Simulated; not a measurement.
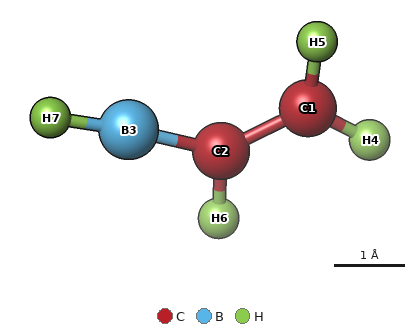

The structure as given in the input (ball-and-stick view, seen at a tilt; atoms are numbered from 1 in the order of the input). Bond lengths as drawn: B–C 1.43 Å, B–H 1.18 Å, C–C 1.39 Å and C–H 1.09 to 1.11 Å.

## Single-point calculation of C$_{2}$H$_{4}$B

The run: single-point calculation of C$_{2}$H$_{4}$B, multiplicity 2. Method and program: MP2/def2-SVP, UHF.

The geometry was optimised with B3LYP/def2-SVP.

The input
```yaml
basis:
  gaussian: {orbitals: def2-SVP}
crystal:
  periodic: [false, false, false]
  atoms:
    - {symbol: C, position_ang: [-2.051134, 0.369334, 1.066903]}
    - {symbol: C, position_ang: [-0.921369, 0.083822, 0.308154]}
    - {symbol: B, position_ang: [0.467030, 0.436294, 0.370079]}
    - {symbol: H, position_ang: [-3.028243, -0.037194, 0.799259]}
    - {symbol: H, position_ang: [-1.999589, 1.007195, 1.952463]}
    - {symbol: H, position_ang: [-1.074550, -0.572908, -0.572378]}
    - {symbol: H, position_ang: [1.626555, 0.675057, 0.344221]}
magnetization: {spin_polarized: true, initial_magnetization: 1}
correlation: {method: mp2, frozen_orbitals: {B: 1, C: 1, H: 0}}
```

Machine: 1 thread of Arm Neoverse V1, 24 GiB of memory available, shared host.

Run as:
```bash
dft run input.yaml --threads 1 --pin off --max-ram 3480MiB --events-out events.jsonl --progress --plain --runs-dir runs
```

Log
```
Functional definition: HF
  name "HF"
  exchange = exact_x
  correlation = 0
645 factors; integrals over basis functions are off by at most 1.3e-3 eV
mean field evaluation 1: about -2787.8606 eV, gradient 2.0e1 eV
mean field evaluation 2: about -2787.9276 eV, gradient 2.0e1 eV
mean field evaluation 4: about -2790.8598 eV, gradient 3.0e0 eV
mean field evaluation 8: about -2791.1804 eV, gradient 2.8e-1 eV
mean field evaluation 16: about -2790.5718 eV, gradient 3.8e0 eV
mean field evaluation 32: about -2790.2366 eV, gradient 1.7e-1 eV
mean field -2791.18235620 eV, -102.5740596590 hartree, gradient 2.5e-6 eV, S^2 0.924418; 4 other end points of the search recorded, 0 dependent functions left out
3 core orbitals not correlated: weight in the atoms' cores, before any rotation towards them, 1.000 or more for the frozen orbitals, at most 0.000 for the correlated occupied ones
reference -2791.18235620 eV, -102.5740596590 hartree; 8, 7 occupied and 51, 52 virtual orbitals, 645 factors
second order -8.52039354 eV of doubles, -0.00000000 eV of singles
Total energy: -2799.70274974 eV, -102.8871783463 hartree
```

Summary

| quantity | value |
| --- | --- |
| outcome | converged |
| total energy | −102.887178 hartree |
| SCF energy | −102.574060 hartree |
| MP2 energy | −102.887178 hartree |
| correlation energy | −0.313119 hartree |
| basis functions | 62 |
| ⟨S²⟩ | 0.924 |
| SCF solution under orbital rotations | stable |
| wall time | 1.1 s |
| peak memory | 0.1 GiB |

Notes

⟨S²⟩ is 0.92 against 0.75 for a pure state: the solution is spin-contaminated.
